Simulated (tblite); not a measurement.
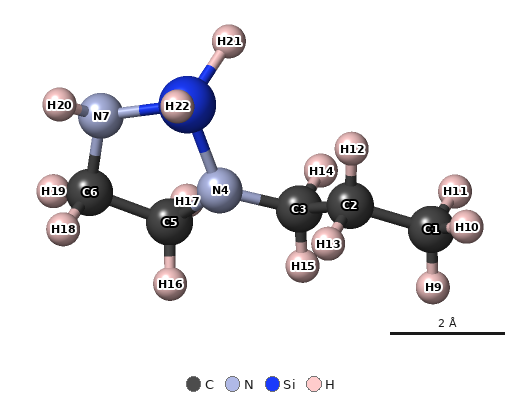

Figure 1. The structure as given in the input (ball-and-stick view, seen at a tilt; atoms are numbered from 1 in the order of the input).

Run report: C₅H₁₄N₂Si, geometry relaxation (part 1 of 4)

C₅H₁₄N₂Si, SMILES CCCN1CCN[SiH2]1, computed with GFN2-xTB geometry optimisation, gas phase (tblite 0.8.0).

It belongs to a series of runs on one base structure; here: H on N replaced by nPr.

### Input file
```
{"job": {"kind": "relax", "xc": "GFN2-xTB", "basis": "xTB"}, "charge": 0, "multiplicity": 1}
C      3.364800     0.031200     0.249400
C      1.912600     0.269900     0.680100
C      0.933800    -0.254100    -0.358200
N     -0.477900    -0.114000     0.050300
C     -1.327000    -1.060900    -0.710800
C     -2.779400    -0.729300    -0.318400
N     -2.808300     0.733000    -0.126000
Si    -1.286200     1.379400     0.359400
H      3.561200    -1.035600     0.106500
H      4.045000     0.407700     1.014500
H      3.564400     0.553000    -0.690800
H      1.773400     1.334900     0.865700
H      1.744900    -0.245300     1.655200
H      1.091100     0.264800    -1.320000
H      1.153900    -1.301600    -0.531300
H     -1.095300    -2.102500    -0.470500
H     -1.194400    -0.896100    -1.794300
H     -3.029900    -1.242300     0.623600
H     -3.489000    -1.038100    -1.078000
H     -3.498100     0.964300     0.586600
H     -0.855900     2.418300    -0.592500
H     -1.314200     1.683100     1.798800
```

The first line tells a small driver script what to run in tblite; the rest is the geometry in Å.

Hardware: 1 CPU thread, shared host.

Launched with:
```bash
OMP_NUM_THREADS=1 python <driver script> task.json out
```

### Output
```
step      E/eV     max force
  0    -692.79676    1.627
  1    -692.88177    0.792
  2    -692.91459    0.581
  3    -692.95105    0.435
  4    -692.97079    0.462
  5    -692.99151    0.415
  6    -693.00549    0.425
  7    -693.01979    0.486
  8    -693.03373    0.404
  9    -693.04637    0.223
 10    -693.05585    0.208
 11    -693.06274    0.183
 12    -693.06753    0.171
 13    -693.07184    0.152
 14    -693.07574    0.134
 15    -693.07850    0.113
 16    -693.08043    0.098
 17    -693.08199    0.081
 18    -693.08330    0.071
 19    -693.08440    0.103
 20    -693.08532    0.085
 21    -693.08621    0.071
 22    -693.08718    0.071
 23    -693.08820    0.065
 24    -693.08914    0.084
 25    -693.09019    0.079
 26    -693.09129    0.069
 27    -693.09242    0.064
 28    -693.09344    0.079
 29    -693.09427    0.079
 30    -693.09497    0.064
 31    -693.09565    0.050
 32    -693.09632    0.059
 33    -693.09704    0.069
 34    -693.09786    0.073
 35    -693.09876    0.054
 36    -693.09969    0.059
 37    -693.10055    0.077
 38    -693.10126    0.064
 39    -693.10181    0.042
 40    -693.10225    0.044
 41    -693.10264    0.048
 42    -693.10299    0.046
 43    -693.10327    0.036
 44    -693.10347    0.026
 45    -693.10361    0.025
 46    -693.10372    0.022
 47    -693.10383    0.024
 48    -693.10397    0.024
 49    -693.10415    0.035
 50    -693.10436    0.034
 51    -693.10459    0.037
 52    -693.10481    0.036
 53    -693.10504    0.034
 54    -693.10533    0.042
 55    -693.10568    0.045
 56    -693.10600    0.036
 57    -693.10625    0.029
 58    -693.10644    0.031
 59    -693.10663    0.033
 60    -693.10685    0.033
 61    -693.10706    0.029
 62    -693.10724    0.028
 63    -693.10743    0.030
 64    -693.10767    0.031
 65    -693.10796    0.036
 66    -693.10825    0.033
 67    -693.10850    0.039
 68    -693.10876    0.041
 69    -693.10910    0.043
 70    -693.10951    0.055
 71    -693.10988    0.043
 72    -693.11016    0.038
 73    -693.11044    0.036
 74    -693.11081    0.053
 75    -693.11129    0.067
 76    -693.11175    0.050
 77    -693.11205    0.031
 78    -693.11221    0.034
 79    -693.11235    0.056
 80    -693.11252    0.044
 81    -693.11287    0.026
 82    -693.11297    0.026
 83    -693.11312    0.024
 84    -693.11320    0.020
 85    -693.11329    0.016
 86    -693.11335    0.015
 87    -693.11339    0.012
 88    -693.11343    0.012
 89    -693.11347    0.012
 90    -693.11351    0.013
 91    -693.11354    0.012
 92    -693.11357    0.012
 93    -693.11360    0.012
 94    -693.11365    0.017
 95    -693.11373    0.018
 96    -693.11379    0.017
 97    -693.11384    0.017
 98    -693.11388    0.017
 99    -693.11393    0.016
100    -693.11398    0.014
101    -693.11401    0.012
102    -693.11404    0.014
103    -693.11407    0.012
104    -693.11411    0.017
105    -693.11416    0.016
106    -693.11420    0.012
107    -693.11423    0.013
108    -693.11426    0.013
109    -693.11431    0.018
110    -693.11434    0.014
111    -693.11436    0.011
112    -693.11438    0.009
```

### Trajectory as extended XYZ (Å, eV, eV/Å), 37 of the 113 frames kept, from step=0 to step=112
```
22
Properties=species:S:1:pos:R:3:forces:R:3 step=0 energy=-692.79676
C     3.3648    0.0312    0.2494   -0.1250   0.0120  -0.0440
C     1.9126    0.2699    0.6801    0.2600  -0.3020   0.7150
C     0.9338   -0.2541   -0.3582   -0.6660   0.5580   0.2060
N    -0.4779   -0.1140    0.0503    0.8240  -1.1780  -0.7610
C    -1.3270   -1.0609   -0.7108   -0.3050   0.9130   0.3490
C    -2.7794   -0.7293   -0.3184    0.7940   0.5430   0.4670
N    -2.8083    0.7330   -0.1260   -0.9510  -0.4050   0.5490
Si   -1.2862    1.3794    0.3594    0.4900  -0.4390  -0.2520
H     3.5612   -1.0356    0.1065   -0.0570   0.2160   0.0100
H     4.0450    0.4077    1.0145   -0.0460  -0.0390  -0.1310
H     3.5644    0.5530   -0.6908    0.0200  -0.1190   0.1730
H     1.7734    1.3349    0.8657   -0.1760   0.0340  -0.1290
H     1.7449   -0.2453    1.6552   -0.0300   0.2420  -0.6380
H     1.0911    0.2648   -1.3200    0.0500   0.0150   0.1200
H     1.1539   -1.3016   -0.5313   -0.0860  -0.3450   0.0370
H    -1.0953   -2.1025   -0.4705    0.1600   0.1350   0.0410
H    -1.1944   -0.8961   -1.7943    0.0230  -0.0980   0.2090
H    -3.0299   -1.2423    0.6236    0.0590   0.0480  -0.1880
H    -3.4890   -1.0381   -1.0780   -0.1180   0.0530  -0.2150
H    -3.4981    0.9643    0.5866   -0.2470  -0.0360  -0.6250
H    -0.8559    2.4183   -0.5925   -0.1760   0.0660   0.2610
H    -1.3142    1.6831    1.7988    0.3030   0.1260  -0.1560
22
Properties=species:S:1:pos:R:3:forces:R:3 step=3 energy=-692.95105
C     3.3571    0.0324    0.2520    0.0080   0.0390   0.0130
C     1.9173    0.2684    0.6937   -0.1340   0.0350  -0.2270
C     0.9282   -0.2498   -0.3531    0.2840  -0.1650  -0.1400
N    -0.4534   -0.1500    0.0290   -0.0020   0.1610   0.2480
C    -1.3300   -1.0362   -0.7012    0.0050  -0.2220  -0.1270
C    -2.7626   -0.7090   -0.3032   -0.1210  -0.1400  -0.0570
N    -2.8261    0.7236   -0.1005    0.1480   0.1550   0.1600
Si   -1.2644    1.3339    0.3427   -0.0890   0.1790   0.1700
H     3.5572   -1.0255    0.1064   -0.0460  -0.0600   0.0000
H     4.0434    0.4055    1.0061    0.0500   0.0270   0.0370
H     3.5643    0.5472   -0.6823   -0.0200   0.0260  -0.0360
H     1.7618    1.3341    0.8587   -0.1080   0.0580  -0.0300
H     1.7390   -0.2414    1.6347   -0.0930  -0.0980   0.1490
H     1.0976    0.2692   -1.3120    0.1020   0.0220   0.0400
H     1.1466   -1.3100   -0.5270    0.0450  -0.0660   0.0080
H    -1.0896   -2.0812   -0.4701    0.0070  -0.0020   0.0350
H    -1.1959   -0.9010   -1.7823   -0.0400   0.0320  -0.0960
H    -3.0238   -1.2427    0.6157    0.0440  -0.0920   0.0830
H    -3.4786   -1.0276   -1.0775    0.1570   0.1200   0.0430
H    -3.5417    0.9674    0.5614   -0.3880   0.0700  -0.1840
H    -0.8697    2.4219   -0.5726   -0.1370  -0.0600   0.1790
H    -1.2872    1.6902    1.7806    0.3270  -0.0180  -0.2680
22
Properties=species:S:1:pos:R:3:forces:R:3 step=6 energy=-693.00549
C     3.3536    0.0365    0.2555    0.0460   0.0020  -0.0160
C     1.9100    0.2701    0.6873    0.0540  -0.0670   0.1170
C     0.9455   -0.2637   -0.3618   -0.1950   0.0530   0.0420
N    -0.4397   -0.1590    0.0365   -0.0680   0.0540  -0.0690
C    -1.3279   -1.0356   -0.7036    0.0380   0.0530   0.0620
C    -2.7598   -0.7055   -0.2934    0.0760  -0.0260   0.0750
N    -2.8258    0.7270   -0.0647   -0.0700  -0.1430   0.0290
Si   -1.2590    1.3196    0.3472   -0.1050   0.1850   0.0510
H     3.5483   -1.0237    0.1071   -0.0370  -0.0120   0.0280
H     4.0472    0.4072    1.0047    0.0020   0.0240   0.0510
H     3.5620    0.5468   -0.6811   -0.0180   0.0430  -0.0370
H     1.7400    1.3371    0.8488   -0.0710  -0.0550  -0.0460
H     1.7243   -0.2464    1.6318   -0.0290   0.0490  -0.0150
H     1.1152    0.2740   -1.3061    0.0610  -0.0810  -0.0970
H     1.1494   -1.3255   -0.5249    0.1280  -0.0640  -0.0680
H    -1.0845   -2.0719   -0.4659   -0.0090  -0.2010   0.0020
H    -1.2015   -0.9001   -1.7856   -0.0110   0.0520  -0.0540
H    -3.0146   -1.2543    0.6192   -0.0010  -0.0830   0.0480
H    -3.4582   -1.0073   -1.0763   -0.1030   0.0180  -0.0870
H    -3.6132    0.9776    0.5182    0.0710   0.0330  -0.2440
H    -0.8950    2.4209   -0.5410   -0.0430   0.1060  -0.0800
H    -1.2268    1.6954    1.7472    0.2850   0.0610   0.3100
22
Properties=species:S:1:pos:R:3:forces:R:3 step=9 energy=-693.04637
C     3.3556    0.0408    0.2576   -0.0870   0.0000   0.0330
C     1.9069    0.2649    0.6892   -0.0380   0.0220  -0.0410
C     0.9431   -0.2726   -0.3655    0.0500   0.0300   0.0260
N    -0.4419   -0.1507    0.0349   -0.0010   0.0090  -0.1830
C    -1.3219   -1.0375   -0.7009   -0.0850  -0.0200   0.0030
C    -2.7551   -0.7141   -0.2800   -0.0620  -0.0570  -0.0410
N    -2.8249    0.7121   -0.0339    0.1100  -0.0430  -0.0620
Si   -1.2705    1.3344    0.3641    0.1440  -0.1540   0.0550
H     3.5362   -1.0240    0.1119    0.0420   0.0680   0.0160
H     4.0499    0.4120    1.0103   -0.0670  -0.0190  -0.0500
H     3.5567    0.5527   -0.6842   -0.0150  -0.0300   0.0930
H     1.7117    1.3304    0.8345    0.0260  -0.0540   0.0080
H     1.7078   -0.2456    1.6331    0.0430   0.0330  -0.0030
H     1.1375    0.2627   -1.3131   -0.0770  -0.1310   0.0270
H     1.1682   -1.3399   -0.5323   -0.1040   0.1960   0.0230
H    -1.0829   -2.0876   -0.4645   -0.0060   0.1830  -0.0920
H    -1.2083   -0.8920   -1.7920   -0.0010  -0.0430   0.1960
H    -3.0072   -1.2783    0.6286   -0.0330  -0.0440  -0.0890
H    -3.4526   -0.9871   -1.0820   -0.0300  -0.0610   0.1140
H    -3.6660    0.9926    0.4463    0.1030   0.0070  -0.1020
H    -0.9244    2.4382   -0.5284   -0.0630   0.1120  -0.0920
H    -1.1284    1.7079    1.7654    0.1520  -0.0010   0.1600
22
Properties=species:S:1:pos:R:3:forces:R:3 step=12 energy=-693.06753
C     3.3482    0.0428    0.2615   -0.0200  -0.0050   0.0070
C     1.9013    0.2635    0.6884   -0.0420   0.0310  -0.0020
C     0.9424   -0.2723   -0.3657   -0.0160   0.0040  -0.0440
N    -0.4435   -0.1440    0.0178    0.0120   0.0140   0.0660
C    -1.3272   -1.0384   -0.6988    0.0090   0.0240  -0.0230
C    -2.7570   -0.7228   -0.2757    0.0020   0.0360   0.0090
N    -2.8116    0.7007   -0.0243    0.1060   0.0600   0.0000
Si   -1.2612    1.3341    0.3801    0.0810   0.0640   0.0270
H     3.5349   -1.0187    0.1163    0.0320  -0.0200   0.0030
H     4.0438    0.4134    1.0100   -0.0400   0.0200   0.0330
H     3.5522    0.5537   -0.6772   -0.0140   0.0110   0.0050
H     1.7005    1.3243    0.8288    0.0320   0.0920   0.0380
H     1.7042   -0.2416    1.6341    0.0130  -0.0110   0.0240
H     1.1409    0.2442   -1.3175   -0.0290   0.0380  -0.0670
H     1.1673   -1.3316   -0.5335   -0.0820  -0.0770   0.0500
H    -1.0815   -2.0820   -0.4722    0.0470  -0.0060   0.0140
H    -1.2127   -0.8921   -1.7806   -0.0350  -0.0210  -0.1050
H    -3.0086   -1.2968    0.6251   -0.0530  -0.0340  -0.0100
H    -3.4572   -0.9860   -1.0750   -0.0610  -0.0750   0.0380
H    -3.6762    1.0013    0.3965    0.1080   0.0320  -0.0380
H    -0.9481    2.4557   -0.5295   -0.1020  -0.0830   0.1050
H    -1.0613    1.7118    1.7904    0.0520  -0.0940  -0.1330
22
Properties=species:S:1:pos:R:3:forces:R:3 step=16 energy=-693.08043
C     3.3409    0.0442    0.2656    0.0220   0.0190  -0.0010
C     1.8929    0.2682    0.6876    0.0260  -0.0040  -0.0200
C     0.9397   -0.2729   -0.3716    0.0110  -0.0170   0.0180
N    -0.4422   -0.1423    0.0135   -0.0100  -0.0440  -0.0330
C    -1.3275   -1.0362   -0.7029    0.0040  -0.0420  -0.0290
C    -2.7562   -0.7242   -0.2709    0.0110  -0.0370  -0.0080
N    -2.7897    0.6983   -0.0174   -0.0610  -0.0410  -0.0250
Si   -1.2449    1.3352    0.3912   -0.0550  -0.0710  -0.0390
H     3.5377   -1.0168    0.1207   -0.0200   0.0180   0.0160
H     4.0315    0.4186    1.0167   -0.0210   0.0210   0.0350
H     3.5462    0.5565   -0.6716    0.0010   0.0100  -0.0100
H     1.6979    1.3332    0.8307    0.0230  -0.0310  -0.0040
H     1.7013   -0.2390    1.6353   -0.0350   0.0230  -0.0350
H     1.1384    0.2372   -1.3304   -0.0180  -0.0210   0.0290
H     1.1520   -1.3389   -0.5248    0.0010   0.0040   0.0190
H    -1.0714   -2.0773   -0.4747    0.0190  -0.0110  -0.0010
H    -1.2229   -0.8952   -1.7892   -0.0160   0.0080  -0.0070
H    -3.0166   -1.3118    0.6216    0.0350   0.0660   0.0320
H    -3.4678   -0.9933   -1.0615    0.0210   0.0450   0.0120
H    -3.6668    1.0179    0.3551    0.0380   0.0800   0.0330
H    -0.9830    2.4597   -0.5126   -0.0110   0.0770  -0.0070
H    -0.9999    1.6981    1.7887    0.0340  -0.0540   0.0240
22
Properties=species:S:1:pos:R:3:forces:R:3 step=19 energy=-693.08440
C     3.3416    0.0474    0.2670   -0.0210   0.0100   0.0130
C     1.8927    0.2694    0.6850   -0.0270  -0.0060  -0.0170
C     0.9392   -0.2758   -0.3722    0.0080  -0.0150  -0.0010
N    -0.4432   -0.1471    0.0097   -0.0080   0.0220  -0.0260
C    -1.3266   -1.0405   -0.7084   -0.0380  -0.0120   0.0130
C    -2.7544   -0.7285   -0.2694   -0.0400   0.0160   0.0040
N    -2.7887    0.6937   -0.0183    0.0820   0.0370  -0.0510
Si   -1.2459    1.3297    0.3898    0.0440   0.0140  -0.0100
H     3.5360   -1.0142    0.1246    0.0110   0.0210   0.0100
H     4.0242    0.4241    1.0248   -0.0030   0.0110  -0.0110
H     3.5447    0.5596   -0.6715    0.0270  -0.0010   0.0230
H     1.6999    1.3337    0.8305   -0.0030  -0.0060  -0.0310
H     1.6948   -0.2353    1.6314   -0.0110  -0.0040   0.0060
H     1.1355    0.2326   -1.3322   -0.0020  -0.0430   0.0210
H     1.1477   -1.3440   -0.5188    0.0400   0.0250  -0.0010
H    -1.0645   -2.0797   -0.4755   -0.0130  -0.0050  -0.0500
H    -1.2293   -0.8953   -1.7961    0.0010  -0.0220   0.0390
H    -3.0144   -1.3085    0.6264    0.0410   0.0060   0.0400
H    -3.4697   -0.9905   -1.0563   -0.0070  -0.0150  -0.0230
H    -3.6589    1.0356    0.3450   -0.0680   0.0100   0.0500
H    -0.9986    2.4697   -0.5043   -0.0110   0.0180   0.0220
H    -0.9727    1.6834    1.7879   -0.0030  -0.0620  -0.0200
22
Properties=species:S:1:pos:R:3:forces:R:3 step=22 energy=-693.08718
C     3.3402    0.0502    0.2690    0.0000  -0.0050   0.0060
C     1.8905    0.2697    0.6825   -0.0080   0.0060   0.0330
C     0.9383   -0.2784   -0.3717   -0.0200  -0.0070  -0.0180
N    -0.4453   -0.1492    0.0039    0.0100  -0.0160   0.0160
C    -1.3307   -1.0444   -0.7103    0.0100   0.0370   0.0080
C    -2.7574   -0.7281   -0.2692    0.0240   0.0520   0.0190
N    -2.7859    0.6982   -0.0285   -0.0320   0.0300  -0.0070
Si   -1.2412    1.3280    0.3849   -0.0120   0.0290  -0.0110
H     3.5376   -1.0101    0.1283    0.0180  -0.0120   0.0070
H     4.0190    0.4290    1.0287    0.0040   0.0120   0.0010
H     3.5481    0.5613   -0.6686    0.0130   0.0090   0.0100
H     1.7037    1.3338    0.8273   -0.0470   0.0320  -0.0310
H     1.6908   -0.2332    1.6294   -0.0030  -0.0050   0.0170
H     1.1315    0.2253   -1.3313    0.0370   0.0020  -0.0590
H     1.1500   -1.3439   -0.5148    0.0410  -0.0580  -0.0070
H    -1.0629   -2.0825   -0.4827   -0.0410  -0.0220  -0.0090
H    -1.2326   -0.8988   -1.7959   -0.0140  -0.0090  -0.0290
H    -3.0079   -1.3011    0.6343    0.0030   0.0170  -0.0020
H    -3.4731   -0.9928   -1.0556   -0.0100  -0.0200   0.0290
H    -3.6498    1.0446    0.3528    0.0110  -0.0510  -0.0080
H    -1.0053    2.4780   -0.4988    0.0060   0.0100   0.0200
H    -0.9682    1.6637    1.7854    0.0090  -0.0310   0.0150
```

The GFN2-xTB geometry optimisation behind this (22 atoms in its input) needed 0.54 s of wall time on one thread of AMD EPYC 9R45, with a peak memory of 0.18 GiB. The machine was shared, so the time is rough.
